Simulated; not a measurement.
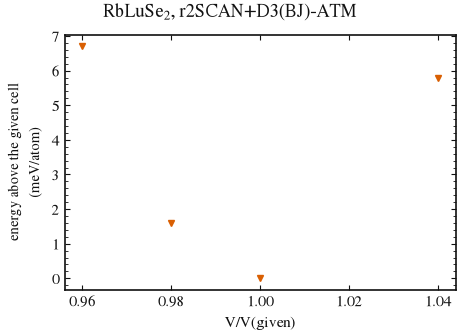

Plotted: energy above the given cell against V/V(given) for RbLuSe₂, space group R-3m (No. 166) (cell built by us, not taken from a database).

The given structure:
```
Rb Lu Se
1.0
     2.05957    1.18909    7.89338
    -2.05957    1.18909    7.89338
     0.00000   -2.37818    7.89338
Rb Lu Se
1 1 2
Direct
  0.50000 0.50000 0.50000
  0.00000 0.00000 0.00000
  0.26869 0.26869 0.26869
  0.73131 0.73131 0.73131
```

How it was computed, with an electronic-structure code: plane-wave density functional theory, PAW datasets, Gaussian smearing 0.05 eV: equation of state, the given zero-pressure cell scaled in volume with shape and atoms relaxed. Level: r2SCAN with D3(BJ)-ATM, no spin polarisation. The state reached is without moments.

| setting | value |
| --- | --- |
| exact exchange fraction | 0 |
| fraction rule | fixed |
| exchange screening | 0 1/Å |
| wave cutoff | 500 eV |
| k mesh | 6×6×6 |

V(given) is 29.00 Å³/atom.

The point at V/V(given) 1.02 is left out of the plot. What does the calculation give there?

```csv
V/V(given),energy above the given cell (meV/atom)
1.02,1.50
```

Caveats: no spin-orbit coupling, which matters for these elements.

Cost: 5 of the runs behind this (inputs of 4 atoms) took 12 to 24 s of wall time each (median 23 s), on 4 threads of Arm Neoverse V1. Launch command: `dft run input.yaml --threads 4 --pin off --max-ram 6144MiB --backend cpu --events-out ev --progress --plain --runs-dir out`. The hosts were shared with other jobs. The program was a development build.
